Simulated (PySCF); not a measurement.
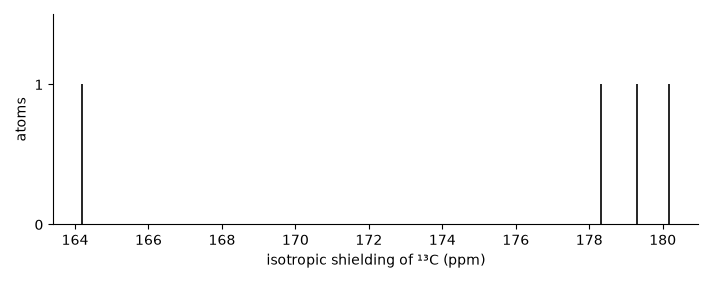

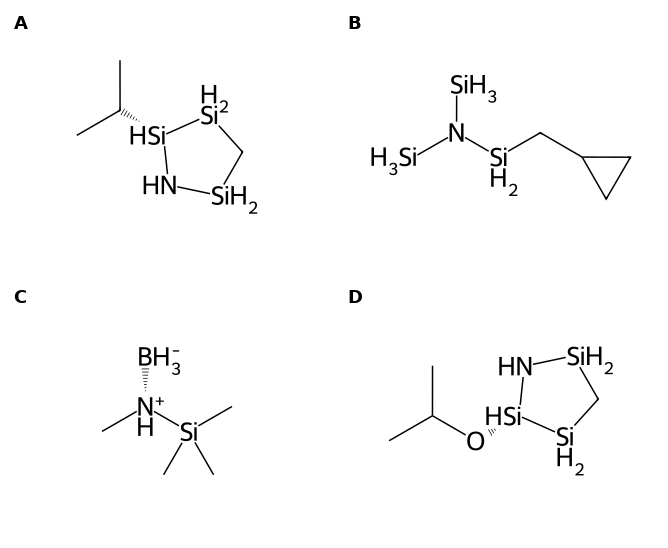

The sticks are computed shieldings of one of the molecules, for one fixed geometry (GFN2-xTB) with near-equal lines merged to their mean. Low shielding means a high chemical shift. Method: GIAO PBE0/pcSseg-1 NMR shielding, non-relativistic, gas phase (PySCF 2.14.0).

**Which molecule gives this pattern?**

B, `[SiH3]N([SiH3])[SiH2]CC1CC1`. Its 4 C atoms give lines at 164.2, 178.3, 179.3, 180.2 ppm.

The geometry is semi-empirical. Around B, Si such bond lengths and angles can be off by a tenth of an ångström or more and by several degrees, and values that hang on the shape move with them.

Run times: 4 timed runs behind this (PBE0/pcSseg-1 NMR shielding; inputs of 23 to 24 atoms) took 79 s to 2 min of wall time each, on one thread of Arm Neoverse N1. The hosts were shared with other jobs, which can slow a run.
